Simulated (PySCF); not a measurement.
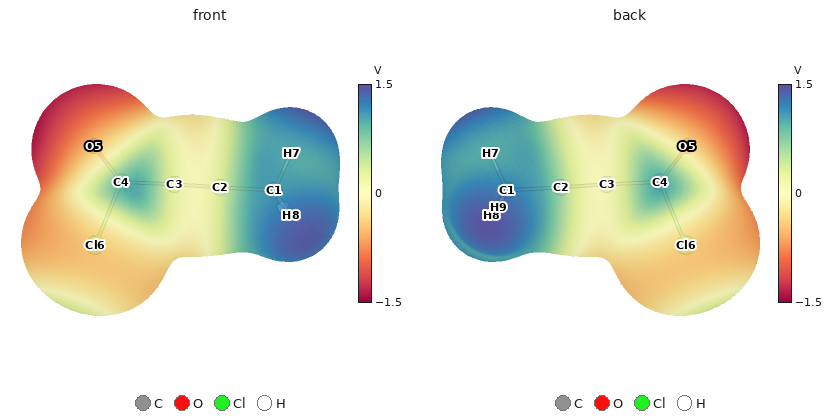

Figure 1: C4H3ClO (SMILES CC#CC(=O)Cl). The molecular electrostatic potential painted on the density surface at 0.002 e/bohr³, seen from the front and from behind; red is negative and blue positive.

Geometry: GFN2-xTB.

Theory: PySCF 2.14.0, CAM-B3LYP/def2-SVPD, SCF density, gas phase.

Input file:

```
{"job": {"kind": "uv", "xc": "CAM-B3LYP", "basis": "def2-SVPD", "nstates": 8, "ntriplets": 3}, "charge": 0, "multiplicity": 1}
C     -1.292371    -0.316060     1.304143
C     -0.284579     0.002876     0.332901
C      0.563925     0.278072    -0.478695
C      1.556424     0.573406    -1.437485
O      2.031700     1.615704    -1.742396
Cl     2.087845    -0.936624    -2.236831
H     -1.696860     0.595489     1.742285
H     -2.096426    -0.875816     0.827121
H     -0.856098    -0.931054     2.091018
```

Run with:

```sh
OMP_NUM_THREADS=1 python probes_run.py task.json out
```

**Which sites attract a positive test charge, and which a negative one?**

A positive charge is drawn to the negative regions and a negative charge to the positive ones. The most negative region (about −1.4 V) lies over O5, the most positive (about +1.5 V) over H7, H8 and H9. Cl6 shows a σ-hole: about +0.4 V at the tip opposite its bond, against about −0.5 V on its flanks. O5 is a likely acceptor of a hydrogen bond.

Time and hardware: the TDDFT CAM-B3LYP/def2-SVPD run behind this (9 atoms in its input) took 19 s of wall time on one thread of Arm Neoverse V2, with a peak memory of 0.67 GiB. The host was shared with other jobs.
